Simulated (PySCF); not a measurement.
## Run report: C₅H₈F₄, NMR shielding calculation

System: C₅H₈F₄, SMILES CCC(F)(F)CC(F)F.
Method: GIAO PBE0/pcSseg-1 NMR shielding, non-relativistic, gas phase (PySCF 2.14.0).

The geometry comes from this level: GFN2-xTB. Figures and captions count atoms from 1; the log counts them from 0 in places.

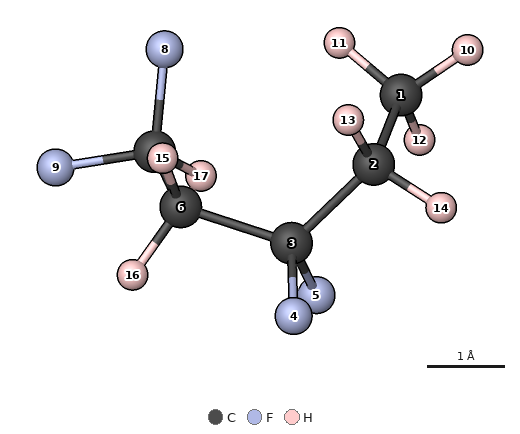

**Figure 1.** The structure as given in the input (ball-and-stick view, seen at a tilt; atoms are numbered from 1 in the order of the input).

**The input**
```
{"job": {"xc": "PBE0", "basis": "pcSseg-1", "kind": "nmr", "pop": false}, "charge": 0, "multiplicity": 1}
C     -1.505813     0.762696     0.965080
C     -1.334248    -0.607905     0.320728
C      0.111930    -1.093495     0.258360
F      0.092651    -2.439063    -0.001057
F      0.692393    -0.996529     1.492651
C      1.045429    -0.461585    -0.779318
C      1.552028     0.929323    -0.420947
F      0.767332     1.895241    -0.959286
F      2.780498     1.123516    -0.954694
H     -2.564932     0.957955     1.108757
H     -1.100333     1.553074     0.342488
H     -1.019364     0.789098     1.937113
H     -1.737814    -0.614195    -0.692528
H     -1.878874    -1.352332     0.907169
H      0.546644    -0.432015    -1.749173
H      1.921193    -1.111993    -0.859644
H      1.624282     1.110238     0.661688
```

The first line tells a small driver script what to run in PySCF; the rest is the geometry in Å.

Machine: 1 CPU thread, shared host.

Launch command:
```bash
OMP_NUM_THREADS=1 python <driver script> task.json out
```

**Output**
```
coarse grid: 14736 points
cycle   1  E = -593.8334946499  dE =  1.099e+00  |g| = 9.635e-01  |ddm| = 3.409e+00
cycle   2  E = -593.6866562093  dE =  1.468e-01  |g| = 1.403e+00  |ddm| = 1.302e+00
cycle   3  E = -593.9893226202  dE = -3.027e-01  |g| = 9.085e-02  |ddm| = 8.130e-01
cycle   4  E = -593.9907453645  dE = -1.423e-03  |g| = 4.166e-02  |ddm| = 9.002e-02
cycle   5  E = -593.9911230409  dE = -3.777e-04  |g| = 6.040e-03  |ddm| = 3.409e-02
cycle   6  E = -593.9911281032  dE = -5.062e-06  |g| = 2.934e-03  |ddm| = 5.756e-03
final grid: 145432 points
cycle   7  E = -594.0718882530  dE = -6.548e-05  |g| = 9.989e-03  |ddm| = 2.958e-02
cycle   8  E = -594.0718713798  dE =  1.687e-05  |g| = 1.437e-02  |ddm| = 1.657e-02
cycle   9  E = -594.0719082661  dE = -3.689e-05  |g| = 1.037e-03  |ddm| = 9.397e-03
cycle  10  E = -594.0719084514  dE = -1.853e-07  |g| = 2.906e-04  |ddm| = 9.197e-04
cycle  11  E = -594.0719084665  dE = -1.514e-08  |g| = 7.146e-05  |ddm| = 2.204e-04
cycle  12  E = -594.0719084675  dE = -9.632e-10  |g| = 2.091e-05  |ddm| = 6.441e-05
```

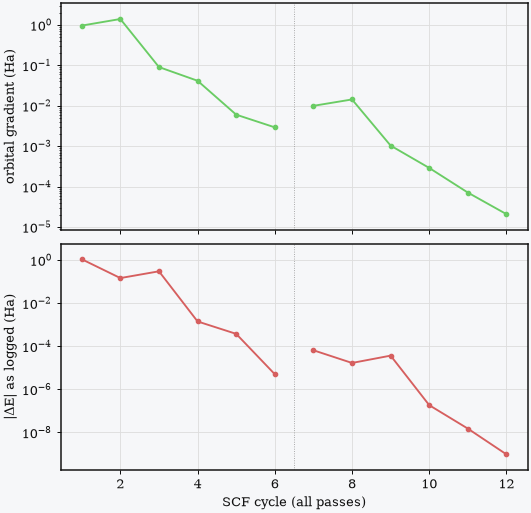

**Figure 2.** Convergence of the self-consistent field: orbital gradient and size of the energy change against the SCF cycle. The dotted line marks the change from a coarse to the final integration grid. The first 6 cycles use a coarse grid, the final grid takes over at cycle 7, and the field converges after 12 cycles in all.

```
converged SCF energy = -594.0719084675

GIAO shielding tensors (ppm)
atom      isotropic    diamagn.    paramagn.     s11        s22        s33       span
  0 C      179.145     249.020     -69.875    172.175    176.729    188.532     16.357
  1 C      150.523     250.553    -100.030    134.082    143.915    173.573     39.491
  2 C       58.585     242.098    -183.513     42.949     56.027     76.780     33.832
  3 F      269.624     473.764    -204.140    190.082    278.716    340.073    149.991
  4 F      302.486     476.570    -174.084    214.543    317.447    375.470    160.927
  5 C      136.652     251.599    -114.946    118.640    133.297    158.020     39.380
  6 C       66.168     242.417    -176.249     46.765     66.381     85.358     38.592
  7 F      299.486     474.126    -174.641    202.401    326.882    369.174    166.773
  8 F      301.554     468.477    -166.922    182.489    327.565    394.608    212.119
  9 H       30.697      28.402       2.295     25.872     27.658     38.561     12.689
 10 H       30.231      31.156      -0.925     24.197     30.040     36.456     12.259
 11 H       30.548      30.508       0.040     26.155     29.605     35.883      9.728
 12 H       29.887      31.369      -1.482     26.584     28.550     34.528      7.944
 13 H       29.449      29.885      -0.437     24.601     29.074     34.671     10.071
 14 H       29.170      30.482      -1.312     26.700     28.793     32.017      5.318
 15 H       28.931      29.557      -0.626     24.432     29.761     32.599      8.167
 16 H       25.337      29.341      -4.004     23.093     26.093     26.824      3.731
```

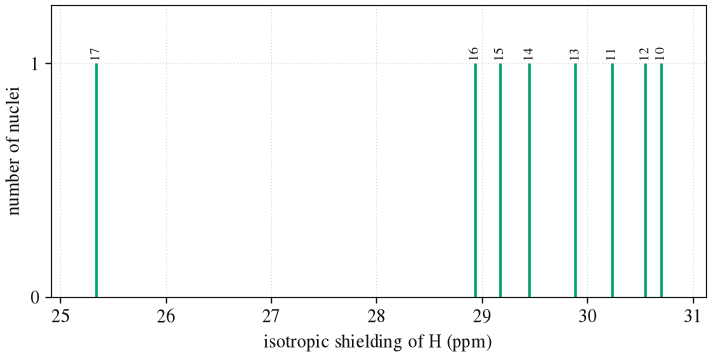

**Figure 3.** Isotropic shieldings of the hydrogen nuclei in this fixed geometry, labelled by atom number; shielding grows to the right, so chemical shift grows to the left. The least shielded is H17 (25.3 ppm), the most shielded H10 (30.7 ppm).

**Key numbers**

| quantity | value |
| --- | --- |
| outcome | converged |
| total energy | −594.071908 hartree |
| HOMO | −9.56 eV |
| LUMO | 1.27 eV |
| dipole moment | 1.55 D |
| isotropic shielding, C | 58.6 to 179.1 ppm |
| isotropic shielding, F | 269.6 to 302.5 ppm |
| isotropic shielding, H | 25.3 to 30.7 ppm |
| wall time | 23 s |
| peak memory | 1.1 GiB |

Hardware used: one thread of Arm Neoverse V2. The machine was shared with other jobs.
